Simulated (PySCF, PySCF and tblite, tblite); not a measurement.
# C9H7N: a path driven as a shift of bonds, and NMR exchange

How fast is a shift of bonds in C9H7N (`N#CC1=C[C@@H]2C=C[C@@H]3[C@H]1[C@H]23`), and when do the exchanging lines merge?

Programs: PySCF 2.14.0 with density-fitted response routines of our own, and tblite 0.8.0. All values are computed, except where a source is named. Atoms count from 0 throughout.

## Step 1: The molecule as given

17 atoms, charge 0, multiplicity 1; geometry from: force field or distance geometry start.

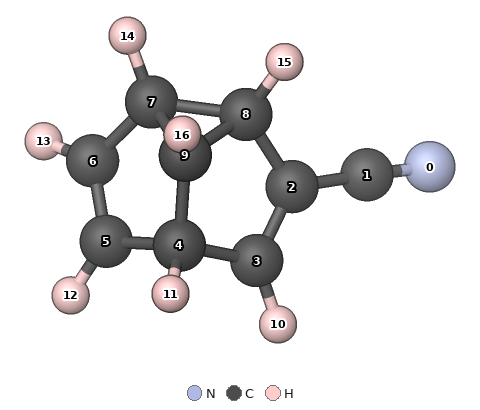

The starting geometry (nitrogen light blue, carbon dark grey, hydrogen pink), atoms numbered.

## Step 2: GFN2-xTB relaxation, start minimum

What the job is given:

```
{"job": {"xc": "GFN2-xTB", "basis": "xTB", "kind": "relax"}, "charge": 0, "multiplicity": 1}
N      3.485700    -2.607200    -0.392100
C      2.441000    -2.062800    -0.518800
C      1.173200    -1.394900    -0.629900
C      0.154300    -1.531900     0.195000
C     -0.984000    -0.669500    -0.276400
C     -1.812900    -1.602500    -1.139600
C     -1.430900    -1.497700    -2.405900
C     -0.346100    -0.523000    -2.567300
C      0.877100    -0.447600    -1.715100
C     -0.404500     0.234400    -1.287400
H      0.099500    -2.161800     1.090100
H     -1.549500    -0.223100     0.539200
H     -2.593200    -2.258200    -0.784500
H     -1.870300    -2.076400    -3.223500
H     -0.302100     0.048400    -3.538600
H      1.676400     0.273000    -2.002600
H     -0.495200     1.326400    -1.260100
```

Command:

```console
$ OMP_NUM_THREADS=1 python ens_run.py task.json out
```

One launch serves the whole session.

Output:

```text
step      E/eV     max force
  0    -697.76234    4.346
  1    -697.67478   12.236
  2    -698.00945    3.249
  3    -698.10044    1.346
  4    -698.14543    0.571
  5    -698.16883    0.570
  6    -698.20792    0.731
  7    -698.23430    0.465
  8    -698.25311    0.395
  9    -698.26855    0.410
 10    -698.28042    0.443
 11    -698.28908    0.266
 12    -698.29611    0.225
 13    -698.30330    0.364
 14    -698.31081    0.373
 15    -698.31663    0.208
 16    -698.32130    0.160
 17    -698.32569    0.245
 18    -698.32953    0.281
 19    -698.33255    0.181
 20    -698.33462    0.093
 21    -698.33600    0.104
 22    -698.33711    0.113
 23    -698.33814    0.089
 24    -698.33920    0.075
 25    -698.34036    0.108
 26    -698.34155    0.112
 27    -698.34277    0.081
 28    -698.34410    0.097
 29    -698.34560    0.099
 30    -698.34710    0.102
 31    -698.34830    0.088
 32    -698.34927    0.076
 33    -698.35016    0.090
 34    -698.35100    0.108
 35    -698.35170    0.088
 36    -698.35218    0.040
 37    -698.35246    0.036
 38    -698.35262    0.034
 39    -698.35272    0.035
 40    -698.35280    0.023
 41    -698.35287    0.022
 42    -698.35295    0.024
 43    -698.35302    0.034
 44    -698.35307    0.025
 45    -698.35310    0.012
 46    -698.35312    0.011
 47    -698.35313    0.014
 48    -698.35314    0.012
 49    -698.35315    0.007
 50    -698.35316    0.005
 51    -698.35316    0.005
 52    -698.35316    0.009
 53    -698.35317    0.005
 54    -698.35317    0.004
 55    -698.35317    0.005
 56    -698.35317    0.004
 57    -698.35317    0.003
 58    -698.35318    0.004
 59    -698.35318    0.003
 60    -698.35318    0.003
 61    -698.35318    0.002
```

Gain 0.591 eV; displacement 0.18 Å root mean square.

## Step 3: Relaxed scan, to the middle

What the job is given:

```
{"job": {"xc": "GFN2-xTB", "basis": "xTB", "coordinate": [["d", [8, 7], 1], ["d", [3, 5], -1]], "kind": "drive"}, "charge": 0, "multiplicity": 1}
N      3.272033    -2.741561    -0.591115
C      2.300811    -2.130180    -0.610555
C      1.124578    -1.366679    -0.643291
C      0.073797    -1.477151     0.194389
C     -1.047855    -0.578300    -0.247252
C     -1.721116    -1.633201    -1.098184
C     -1.287830    -1.567579    -2.359445
C     -0.387460    -0.431123    -2.541470
C      0.879196    -0.321638    -1.645939
C     -0.400628     0.361218    -1.264963
H     -0.028431    -2.191095     0.992633
H     -1.649694    -0.128376     0.537469
H     -2.361440    -2.384805    -0.672879
H     -1.545006    -2.240690    -3.157559
H     -0.298191     0.029036    -3.514046
H      1.719107     0.197340    -2.083460
H     -0.523436     1.430307    -1.211813
```

Output:

```text
point  coordinate     E/eV
  0     -0.515     -698.32376
  1     -0.356     -698.24696
  2     -0.177     -698.18003
  3     -0.000     -698.16249
```

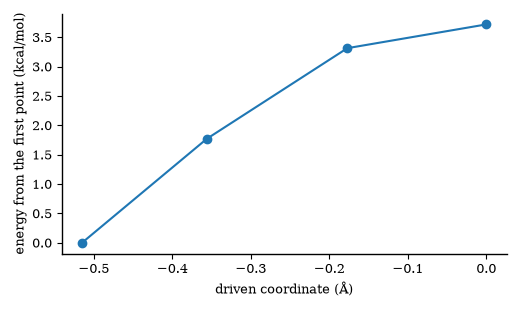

Energy along the scan.

## Step 4: Relaxed scan, from the middle, back

What the job is given:

```
{"job": {"xc": "GFN2-xTB", "basis": "xTB", "coordinate": [["d", [8, 7], 1], ["d", [3, 5], -1]], "kind": "drive"}, "charge": 0, "multiplicity": 1}
N      3.200303    -2.778765    -0.596850
C      2.242062    -2.144946    -0.647009
C      1.099952    -1.345160    -0.681439
C     -0.097572    -1.588416     0.019629
C     -1.066966    -0.474901    -0.230129
C     -1.484933    -1.713450    -0.973641
C     -1.239729    -1.553681    -2.339931
C     -0.486491    -0.395412    -2.547589
C      0.905138    -0.262917    -1.561589
C     -0.405338     0.399785    -1.273338
H     -0.160966    -2.259390     0.859317
H     -1.668490    -0.046113     0.556136
H     -2.172564    -2.438322    -0.573504
H     -1.463788    -2.284185    -3.095216
H     -0.297225     0.026686    -3.519349
H      1.711493     0.210770    -2.094870
H     -0.518671     1.473012    -1.253016
```

Output:

```text
point  coordinate     E/eV
  0     -0.088     -698.16625
  1     -0.176     -698.18006
  2     -0.268     -698.20778
  3     -0.357     -698.24741
  4     -0.439     -698.29076
  5     -0.514     -698.32370
  6     -0.589     -698.34500
  7     -0.662     -698.35196
```

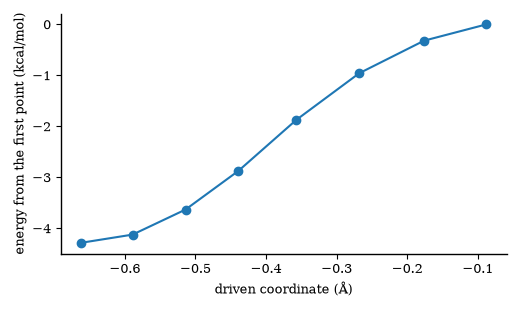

Energy along the scan.

## Step 5: Relaxed scan, from the middle, on

job is that of step 4.

Output:

```text
point  coordinate     E/eV
  0      0.087     -698.16588
  1      0.176     -698.17941
  2      0.267     -698.20744
  3      0.357     -698.24713
  4      0.439     -698.29051
  5      0.515     -698.32390
  6      0.589     -698.34494
  7      0.662     -698.35201
```

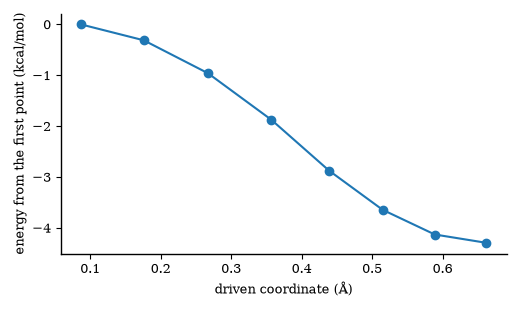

Energy along the scan.

## Step 6: Nudged elastic band, leg 1

What the job is given:

```
{"job": {"xc": "GFN2-xTB", "basis": "xTB", "kind": "neb"}, "charge": 0, "multiplicity": 1}
N      3.274595    -2.731112    -0.603399
C      2.300916    -2.123593    -0.618240
C      1.121650    -1.364612    -0.646246
C      0.071218    -1.483994     0.190630
C     -1.054019    -0.587381    -0.246471
C     -1.722233    -1.640062    -1.104131
C     -1.288821    -1.564700    -2.364775
C     -0.393339    -0.423308    -2.539646
C      0.872470    -0.314693    -1.642892
C     -0.410048     0.360958    -1.258163
H     -0.028146    -2.202019     0.985580
H     -1.658338    -0.144580     0.540398
H     -2.358660    -2.397866    -0.683997
H     -1.542395    -2.234376    -3.166851
H     -0.305942     0.043512    -3.509277
H      1.710964     0.209547    -2.076787
H     -0.536616     1.429273    -1.198327
```

Output:

```text
image   E - E0 / eV
  0       0.0000
  1       0.0189
  2       0.1292
  3       0.1902
  4       0.1053
  5       0.0170
  6      -0.0000
```

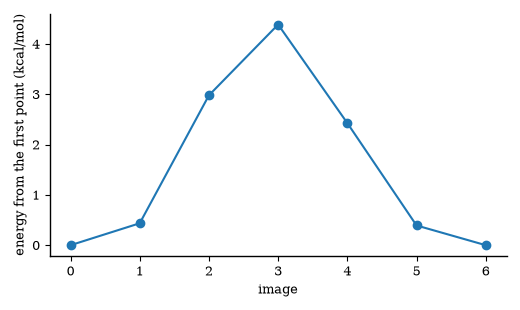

Energy along the band.

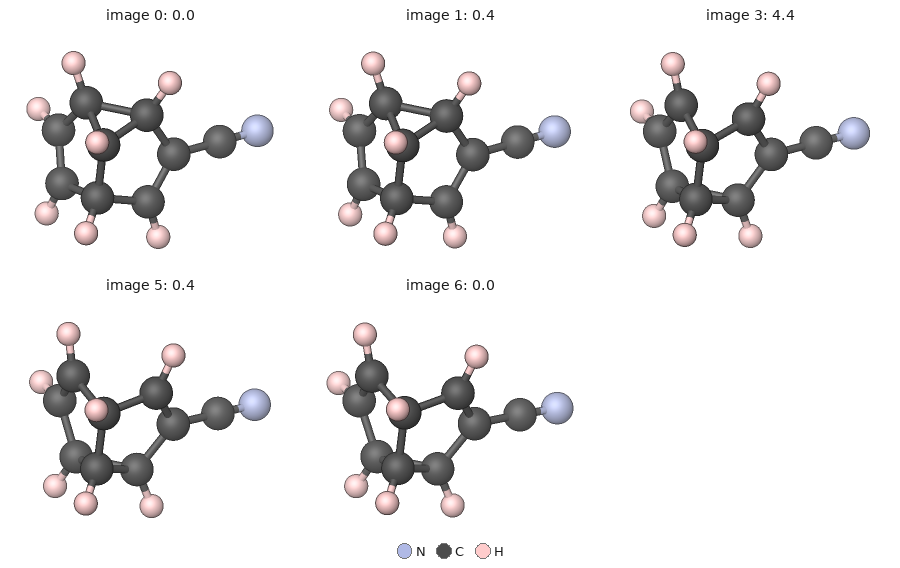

Images along the band, with energies in kcal/mol.

## Step 7: Saddle search, leg 1

What the job is given:

```
{"job": {"xc": "GFN2-xTB", "basis": "xTB", "kind": "saddle"}, "charge": 0, "multiplicity": 1}
N      3.316271    -1.764234     0.566736
C      2.353974    -1.136538     0.522421
C      1.212871    -0.334103     0.491641
C      0.007718    -0.588332     1.186001
C     -0.958180     0.531084     0.946492
C     -1.364468    -0.710036     0.200483
C     -1.123705    -0.539229    -1.171009
C     -0.385680     0.622876    -1.373403
C      1.023517     0.756788    -0.370949
C     -0.295019     1.408045    -0.094320
H     -0.050321    -1.259044     2.026606
H     -1.558926     0.960120     1.733756
H     -2.062402    -1.429697     0.593373
H     -1.336079    -1.272546    -1.927213
H     -0.184645     1.047040    -2.341710
H      1.822997     1.227480    -0.916977
H     -0.417920     2.480326    -0.071929
```

Output:

```text
step      E/eV     max force
  0    -698.16294   0.0421
  1    -698.16321   0.0525
  2    -698.16323   0.0032
lowest wavenumbers (cm-1): -252.0 106.5 143.6 356.2 378.9 461.2
```

Point group Cs; 1 imaginary mode, 252i cm⁻¹, carried by C5, C7, C3, C8. Steps downhill from it reached both ends.

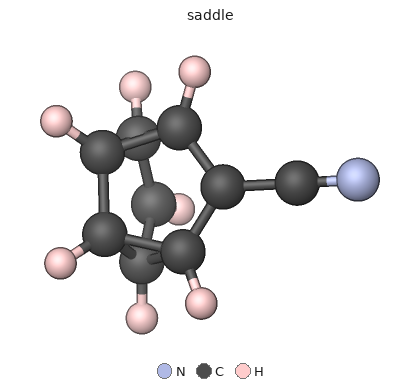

The saddle point.

## Step 8: DFT refinement, start: PBE0-D3(BJ)/def2-SVP

What the job is given:

```
{"job": {"xc": "PBE0", "basis": "def2-SVP", "kind": "refine"}, "charge": 0, "multiplicity": 1}
N      3.272033    -2.741561    -0.591115
C      2.300811    -2.130180    -0.610555
C      1.124578    -1.366679    -0.643291
C      0.073797    -1.477151     0.194389
C     -1.047855    -0.578300    -0.247252
C     -1.721116    -1.633201    -1.098184
C     -1.287830    -1.567579    -2.359445
C     -0.387460    -0.431123    -2.541470
C      0.879196    -0.321638    -1.645939
C     -0.400628     0.361218    -1.264963
H     -0.028431    -2.191095     0.992633
H     -1.649694    -0.128376     0.537469
H     -2.361440    -2.384805    -0.672879
H     -1.545006    -2.240690    -3.157559
H     -0.298191     0.029036    -3.514046
H      1.719107     0.197340    -2.083460
H     -0.523436     1.430307    -1.211813
```

Output:

```text
step      E/eV     max force
  0    -10914.01708   1.7229
  1    -10914.11779   0.2725
  2    -10914.12407   0.1052
  3    -10914.12473   0.0140
```

Wall time 2.8 min (1 thread of Arm Neoverse N1, shared host); peak memory 0.73 GiB.

The energy fell by 0.108 eV, and the atoms moved 0.04 Å (root mean square).

**DFT refinement, saddle of leg 1: PBE0-D3(BJ)/def2-SVP**

What the job is given:

```
{"job": {"xc": "PBE0", "basis": "def2-SVP", "kind": "refine"}, "charge": 0, "multiplicity": 1}
N      3.292556    -1.792267     0.564400
C      2.347093    -1.139322     0.520201
C      1.214734    -0.324842     0.494033
C      0.018300    -0.575623     1.193543
C     -0.958798     0.530963     0.945435
C     -1.367038    -0.707469     0.195999
C     -1.119120    -0.542500    -1.168816
C     -0.373567     0.621772    -1.371225
C      1.015631     0.760103    -0.382251
C     -0.300361     1.412831    -0.094122
H     -0.044183    -1.253714     2.027606
H     -1.563815     0.954410     1.732429
H     -2.044938    -1.442181     0.594739
H     -1.329337    -1.276541    -1.924638
H     -0.185167     1.048139    -2.341301
H      1.818865     1.241185    -0.914021
H     -0.420857     2.485056    -0.072010
```

Output:

```text
step      E/eV     max force
  0    -10913.46029   1.7190
  1    -10913.72047   0.3938
  2    -10913.74884   0.1480
  3    -10913.75948   0.3134
  4    -10913.75355   0.0672
  5    -10913.75536   0.0322
  6    -10913.75565   0.0425
  7    -10913.75570   0.0128
```

Run time: 5.4 min. Hardware: 1 thread of Arm Neoverse N1, shared host; peak memory 0.72 GiB.

Relaxing gained 0.295 eV and moved the atoms by 0.09 Å on average (rms).

(Continued in part 2 of 2.)
